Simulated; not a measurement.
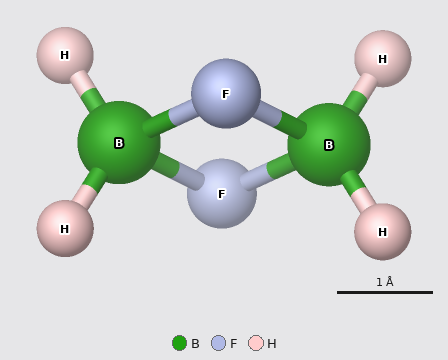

*The input geometry (ball-and-stick view, seen at an oblique angle).*

Bond lengths as drawn: B–F 1.54 Å and B–H 1.19 Å.

## Single-point calculation of B2H4F2

System: B2H4F2.
Method: B2PLYP/cc-pVDZ, RKS.

The geometry comes from this level: PBE0-D4/def2-TZVP.

**Input file**
```yaml
basis:
  gaussian: {orbitals: cc-pVDZ}
crystal:
  periodic: [false, false, false]
  atoms:
    - {symbol: B, position_ang: [-0.488000, 0.947300, -0.293800]}
    - {symbol: F, position_ang: [0.637300, 0.536000, 0.670600]}
    - {symbol: B, position_ang: [0.488000, -0.947200, 0.293900]}
    - {symbol: F, position_ang: [-0.636800, -0.535900, -0.671100]}
    - {symbol: H, position_ang: [-0.036000, 1.557300, -1.210300]}
    - {symbol: H, position_ang: [-1.440200, 1.308400, 0.322000]}
    - {symbol: H, position_ang: [1.440200, -1.309100, -0.321600]}
    - {symbol: H, position_ang: [0.035400, -1.556800, 1.210300]}
hamiltonian: {xc: {name: B2PLYP}}
correlation: {frozen_orbitals: {B: 1, F: 1, H: 0}}
accuracy: high
output: {orbitals: {seedname: orbitals}}
```

Machine: 1 thread of AMD EPYC (Zen 5), 176 GiB of memory available, shared host.

Launch command:
```bash
dft run input.yaml --threads 1 --pin off --max-ram 3480MiB --events-out events.jsonl --progress --plain --runs-dir runs
```

**Log**
```
Functional definition: B2PLYP
  name "B2PLYP"
  parameter a = 0.53
  parameter c = 0.27
  exchange = (1 - a)*b88_x + a*exact_x
  correlation = (1 - c)*lyp_c + c*(mp2_os + mp2_ss)
1771 factors; integrals over basis functions are off by at most 3.5e-9 eV
mean field evaluation 1: about -6841.6862 eV, gradient 1.9e1 eV
mean field evaluation 2: about -6841.6876 eV, gradient 1.9e1 eV
mean field evaluation 4: about -6842.3862 eV, gradient 2.5e0 eV
mean field evaluation 8: about -6842.3975 eV, gradient 2.0e-2 eV
mean field evaluation 16: about -6842.3975 eV, gradient 8.2e-7 eV
mean field -6842.39754159 eV, -251.4534717098 hartree, gradient 5.5e-8 eV, S^2 0.000000; 0 other end points of the search recorded, 0 dependent functions left out
4 core orbitals not correlated: weight in the atoms' cores, before any rotation towards them, 1.000 or more for the frozen orbitals, at most 0.000 for the correlated occupied ones
reference -6842.39756541 eV, -251.4534725852 hartree; 12, 12 occupied and 60, 60 virtual orbitals, 1771 factors
second order -18.51123575 eV of doubles, -0.00000000 eV of singles
Total energy: -6847.39559906 eV, -251.6371469341 hartree
```

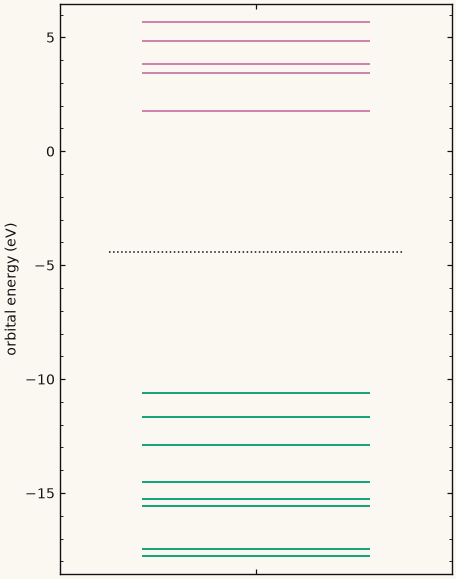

*Orbital energies near the frontier; the dotted line parts filled from empty levels, and levels within 0.02 eV of each other stand side by side.*

Highest filled −10.61 eV, lowest empty 1.78 eV, 12.39 eV apart.

**Key numbers**

```json
{"quantity": "outcome", "value": "converged"}
{"quantity": "total energy", "value": "−251.637147 hartree"}
{"quantity": "SCF energy", "value": "−251.453473 hartree"}
{"quantity": "basis functions", "value": "76"}
{"quantity": "SCF solution under orbital rotations", "value": "stable"}
{"quantity": "HOMO", "value": "−10.61 eV"}
{"quantity": "LUMO", "value": "1.78 eV"}
{"quantity": "wall time", "value": "2.9 s"}
{"quantity": "peak memory", "value": "0.23 GiB"}
```
